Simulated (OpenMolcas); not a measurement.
CoN$_{3}$H$_{9}$F$_{3}$ (charge −1): single-point calculation (part 1 of 3)

- system: CoN$_{3}$H$_{9}$F$_{3}$, charge −1, multiplicity 4, SMILES [NH3]->[Co-](<-[NH3])(<-[NH3])([F])([F])[F]
- method: NEVPT2/ANO-R1, sfX2C (OpenMolcas 26.06)

The geometry is that of the parent species in another charge or spin state. The geometry comes from this level: GFN2-xTB.

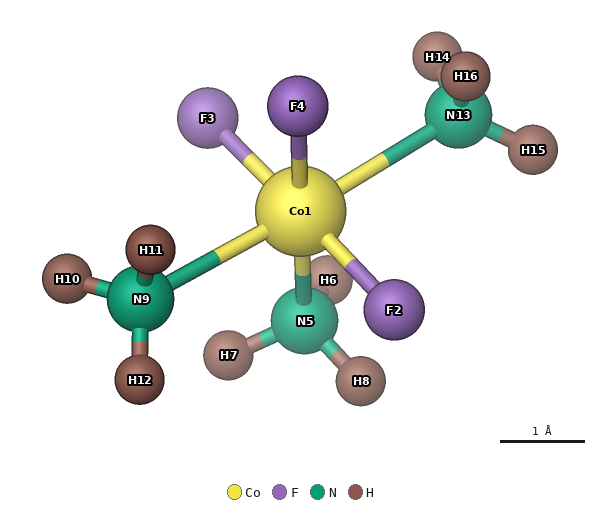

**Figure 1.** The structure as given in the input (ball-and-stick view, seen at a tilt; atoms are numbered from 1 in the order of the input). Sticks mark near contacts.

The input:
```
&GATEWAY
  COORD=struct.xyz
  BASIS=ANO-R1
  GROUP=NoSym
  RICD

&SEWARD

&RASSCF
  FILEORB=$CurrDir/step2.RasOrb
  SPIN=4
  NACTEL=7 0 0
  INACTIVE=39
  RAS2=5
  ORBLISTING=Few
  ORBAPPEAR=Compact

&CASPT2
  SC-NEVPT2
```

File struct.xyz:
```
16

Co     0.369990     0.004080     0.012190
F      0.307110     0.014100     1.893540
F      0.328360    -0.011970    -1.868450
F      2.330010     0.017090     0.026790
N     -1.660850    -0.012320     0.010790
H     -1.998200    -0.777940    -0.560710
H     -2.026580     0.856600    -0.360560
H     -1.974720    -0.130920     0.967460
N      0.415430     2.372140    -0.019330
H      0.254400     2.797060    -0.922750
H      1.416040     2.310900     0.126700
H      0.018060     2.943040     0.714880
N      0.443040    -2.362690     0.001370
H      0.375520    -2.744960    -0.932740
H     -0.021320    -2.970350     0.662600
H      1.423700    -2.303850     0.248220
```

Hardware: 1 thread of AMD EPYC (Zen 3), 128 GiB of memory available, shared host.

Launched with:
```bash
export MOLCAS_MEM=1860
pymolcas step8.inp > step8.log
```

What the program printed:
```
--- Start Module: gateway ---

                                              &GATEWAY

                       available to each process: 1.9 GB of memory, 1 thread

++    Symmetry information:
      ---------------------

                    Character Table for C1

                             E
                    a        1  x, y, xy, Rz, z, xz, Ry, yz, Rx, I
--

++    Basis set information:
      ----------------------

      Basis set label: CO.ANO-R...5S3P2D1F.

      Electronic valence basis set:
      ------------------
      Associated Effective Charge  27.000000 au
      Associated Actual Charge     27.000000 au
      Nuclear Model: Finite nucleus - Gaussian distribution
        Gaussian exponent, Xi/bohr**(-2):  2.87167E+08

      Shell  nPrim  nBasis  Cartesian Spherical Contaminant
         s      20       5        X
         p      12       3        X
         d       9       2                 X
         f       5       1                 X

      Basis set label: F.ANO-R...3S2P1D.

      Electronic valence basis set:
      ------------------
      Associated Effective Charge   9.000000 au
      Associated Actual Charge      9.000000 au
      Nuclear Model: Finite nucleus - Gaussian distribution
        Gaussian exponent, Xi/bohr**(-2):  5.35469E+08

      Shell  nPrim  nBasis  Cartesian Spherical Contaminant
         s      13       3        X
         p       8       2        X
         d       4       1                 X

      Basis set label: N.ANO-R...3S2P1D.

      Electronic valence basis set:
      ------------------
      Associated Effective Charge   7.000000 au
      Associated Actual Charge      7.000000 au
      Nuclear Model: Finite nucleus - Gaussian distribution
        Gaussian exponent, Xi/bohr**(-2):  6.28656E+08

      Shell  nPrim  nBasis  Cartesian Spherical Contaminant
         s      13       3        X
         p       8       2        X
         d       4       1                 X

      Basis set label: H.ANO-R...2S1P.

      Electronic valence basis set:
      ------------------
      Associated Effective Charge   1.000000 au
      Associated Actual Charge      1.000000 au
      Nuclear Model: Finite nucleus - Gaussian distribution
        Gaussian exponent, Xi/bohr**(-2):  2.12482E+09

      Shell  nPrim  nBasis  Cartesian Spherical Contaminant
         s       7       2        X
         p       4       1        X

      Basis set label: N.ANO-R...3S2P1D.

      Electronic valence basis set:
      ------------------
      Associated Effective Charge   7.000000 au
      Associated Actual Charge      7.000000 au
      Nuclear Model: Finite nucleus - Gaussian distribution
        Gaussian exponent, Xi/bohr**(-2):  6.28656E+08

      Shell  nPrim  nBasis  Cartesian Spherical Contaminant
         s      13       3        X
         p       8       2        X
         d       4       1                 X

      Basis set label: H.ANO-R...2S1P.

      Electronic valence basis set:
      ------------------
      Associated Effective Charge   1.000000 au
      Associated Actual Charge      1.000000 au
      Nuclear Model: Finite nucleus - Gaussian distribution
        Gaussian exponent, Xi/bohr**(-2):  2.12482E+09

      Shell  nPrim  nBasis  Cartesian Spherical Contaminant
         s       7       2        X
         p       4       1        X

      Basis set label: N.ANO-R...3S2P1D.

      Electronic valence basis set:
      ------------------
      Associated Effective Charge   7.000000 au
      Associated Actual Charge      7.000000 au
      Nuclear Model: Finite nucleus - Gaussian distribution
        Gaussian exponent, Xi/bohr**(-2):  6.28656E+08

      Shell  nPrim  nBasis  Cartesian Spherical Contaminant
         s      13       3        X
         p       8       2        X
         d       4       1                 X

      Basis set label: H.ANO-R...2S1P.

      Electronic valence basis set:
      ------------------
      Associated Effective Charge   1.000000 au
      Associated Actual Charge      1.000000 au
      Nuclear Model: Finite nucleus - Gaussian distribution
        Gaussian exponent, Xi/bohr**(-2):  2.12482E+09

      Shell  nPrim  nBasis  Cartesian Spherical Contaminant
         s       7       2        X
         p       4       1        X
--

++    Molecular structure info:
      -------------------------

                    ************************************************
                    **** Cartesian Coordinates / bohr, angstrom ****
                    ************************************************

     Center  Label                x              y              z                     x              y              z
        1      CO1              0.699180       0.007710       0.023036              0.369990       0.004080       0.012190
        2      F2               0.580354       0.026645       3.578272              0.307110       0.014100       1.893540
        3      F3               0.620510      -0.022620      -3.530859              0.328360      -0.011970      -1.868450
        4      F4               4.403081       0.032295       0.050626              2.330010       0.017090       0.026790
        5      N5              -3.138552      -0.023281       0.020390             -1.660850      -0.012320       0.010790
        6      H6              -3.776051      -1.470094      -1.059588             -1.998200      -0.777940      -0.560710
        7      H7              -3.829681       1.618739      -0.681360             -2.026580       0.856600      -0.360560
        8      H8              -3.731680      -0.247403       1.828234             -1.974720      -0.130920       0.967460
        9      N9               0.785049       4.482695      -0.036528              0.415430       2.372140      -0.019330
       10      H10              0.480746       5.285677      -1.743745              0.254400       2.797060      -0.922750
       11      H11              2.675928       4.366968       0.239428              1.416040       2.310900       0.126700
       12      H12              0.034128       5.561540       1.350927              0.018060       2.943040       0.714880
       13      N13              0.837224      -4.464837       0.002589              0.443040      -2.362690       0.001370
       14      H14              0.709630      -5.187223      -1.762623              0.375520      -2.744960      -0.932740
       15      H15             -0.040289      -5.613148       1.252133             -0.021320      -2.970350       0.662600
       16      H16              2.690403      -4.353646       0.469068              1.423700      -2.303850       0.248220

                    *************************************************
                    **** InterNuclear Distances / bohr, angstrom ****
                    *************************************************

     Atom centers         bohr        angstrom
   15 H15      13 N13     1.910499        1.010993
   10 H10       9 N9      1.911012        1.011264
   12 H12       9 N9      1.911235        1.011382
   14 H14      13 N13     1.911569        1.011559
   16 H16      13 N13     1.914220        1.012962
   11 H11       9 N9      1.914411        1.013062
    6 H6        5 N5      1.914686        1.013208
    7 H7        5 N5      1.914770        1.013253
    8 H8        5 N5      1.915811        1.013804
   11 H11      10 H10     3.097713        1.639239
   16 H16      14 H14     3.098186        1.639490
   12 H12      11 H11     3.105082        1.643139
   16 H16      15 H15     3.107445        1.644389
    7 H7        6 H6      3.112366        1.646993
    8 H8        7 H7      3.128922        1.655754
   15 H15      14 H14     3.135689        1.659335
    8 H8        6 H6      3.136313        1.659666
   12 H12      10 H10     3.138879        1.661023
    3 F3        1 CO1     3.554895        1.881169
    2 F2        1 CO1     3.557272        1.882427
    4 F4        1 CO1     3.704085        1.960118
    5 N5        1 CO1     3.837857        2.030907
   13 N13       1 CO1     4.474724        2.367922
    9 N9        1 CO1     4.476205        2.368706
    8 H8        2 F2      4.661692        2.466861
   11 H11       4 F4      4.669913        2.471212
   16 H16       4 F4      4.727033        2.501438
    8 H8        1 CO1     4.791278        2.535435
   11 H11       1 CO1     4.791397        2.535498
   16 H16       1 CO1     4.815116        2.548049
    6 H6        1 CO1     4.835666        2.558924
    7 H7        1 CO1     4.858206        2.570852
    5 N5        2 F2      5.146967        2.723658
    5 N5        3 F3      5.171259        2.736512
    4 F4        2 F2      5.201688        2.752615
    4 F4        3 F3      5.209404        2.756698
    6 H6        3 F3      5.247105        2.776648
   14 H14       3 F3      5.459645        2.889120
    9 N9        7 H7      5.469349        2.894255
   14 H14       1 CO1     5.493270        2.906913
    7 H7        3 F3      5.533345        2.928120
   10 H10       1 CO1     5.570114        2.947577
   13 N13       6 H6      5.601698        2.964291
   10 H10       3 F3      5.602797        2.964872
--

            Nuclear Potential Energy            641.13048589 au

--- Stop Module: gateway /rc=_RC_ALL_IS_WELL_ ---
--- Module gateway spent 3 seconds ---

--- Start Module: seward ---

                                              &SEWARD

                       available to each process: 1.9 GB of memory, 1 thread

               SEWARD will generate:
                  Multipole Moment integrals up to order  2
                  Kinetic Energy integrals
                  Nuclear Attraction integrals (finite nuclei - Gaussian type)
                  One-Electron Hamiltonian integrals
                  Velocity integrals
                  Relativistic X2C integrals
                  Orbital angular momentum around (  0.7282   0.0062   0.0175 )
                  Velocity quadrupole around (  0.7282   0.0062   0.0175 )
                  Atomic mean-field integrals
                  RI decomposed two-electron repulsion integrals stored Cholesky style
                   - acCD auxiliary basis
                   - CD Threshold:   1.00E-04

                   Integrals are discarded if absolute value <: 1.00E-14
                   Integral cutoff threshold is set to       <: 1.00E-16

            Nuclear Potential Energy            641.13048589 au

      Basis set specifications :
      Symmetry species         a
      Basis functions          160

--- Stop Module: seward /rc=_RC_ALL_IS_WELL_ ---
--- Module seward spent 15 seconds ---

--- Start Module: rasscf ---

                                              &RASSCF

                       available to each process: 1.9 GB of memory, 1 thread

      Header of the ONEINT file:
      --------------------------

      OrdInt status: non-squared

      Cartesian coordinates in angstrom:
      -----------------------------------------------------
      No.  Label        X            Y            Z
      -----------------------------------------------------
       1   CO1        0.36999000   0.00408000   0.01219000
       2   F2         0.30711000   0.01410000   1.89354000
       3   F3         0.32836000  -0.01197000  -1.86845000
       4   F4         2.33001000   0.01709000   0.02679000
       5   N5        -1.66085000  -0.01232000   0.01079000
       6   H6        -1.99820000  -0.77794000  -0.56071000
       7   H7        -2.02658000   0.85660000  -0.36056000
       8   H8        -1.97472000  -0.13092000   0.96746000
       9   N9         0.41543000   2.37214000  -0.01933000
      10   H10        0.25440000   2.79706000  -0.92275000
      11   H11        1.41604000   2.31090000   0.12670000
      12   H12        0.01806000   2.94304000   0.71488000
      13   N13        0.44304000  -2.36269000   0.00137000
      14   H14        0.37552000  -2.74496000  -0.93274000
      15   H15       -0.02132000  -2.97035000   0.66260000
      16   H16        1.42370000  -2.30385000   0.24822000
      -----------------------------------------------------
      Nuclear repulsion energy =  641.13048589

++    Wave function specifications:
      -----------------------------

      Number of closed shell electrons          78
      Number of electrons in active shells       7
      Max number of holes in RAS1 space          0
      Max nr of electrons in RAS3 space          0
      Number of inactive orbitals               39
      Number of active orbitals                  5
      Number of secondary orbitals             116
      Spin quantum number                      1.5
      State symmetry                             1
--

++    Orbital specifications:
      -----------------------

      Symmetry species                           1
                                                 a
      Frozen orbitals                            0
      Inactive orbitals                         39
      Active orbitals                            5
      RAS1 orbitals                              0
      RAS2 orbitals                              5
      RAS3 orbitals                              0
      Secondary orbitals                       116
      Deleted orbitals                           0
      Number of basis functions                160
--

++    CI expansion specifications:
      ----------------------------

      Number of CSFs                            10
      Number of determinants                    10
      Number of root(s) required                 1
      Root chosen for geometry opt.              1
      CI root used                               1

      highest root included in the CI            1
      max. size of the explicit Hamiltonian     10
--

++    Optimization specifications:
      ----------------------------

      RASSCF algorithm: LK RI/DF
      Maximum number of macro iterations       200
      Maximum number of SX iterations          100
      Threshold for RASSCF energy            1.000E-08
      Threshold for max MO rotation          1.000E-01
      Threshold for max BLB element          1.000E-04
      Level shift parameter                  5.000E-01
      Make Quasi-Newton update
--

      The MO-coefficients are taken from the file:
      step2.RasOrb
      Title: RASSCF average (pseudo-natural) orbitals

      Total molecular charge   -1.00
```

Time and hardware: the OpenMolcas run behind this (16 atoms in its input) took 55 s on one thread of AMD EPYC 7R43 (Zen 3). The machine was shared with other jobs, which can slow a run.
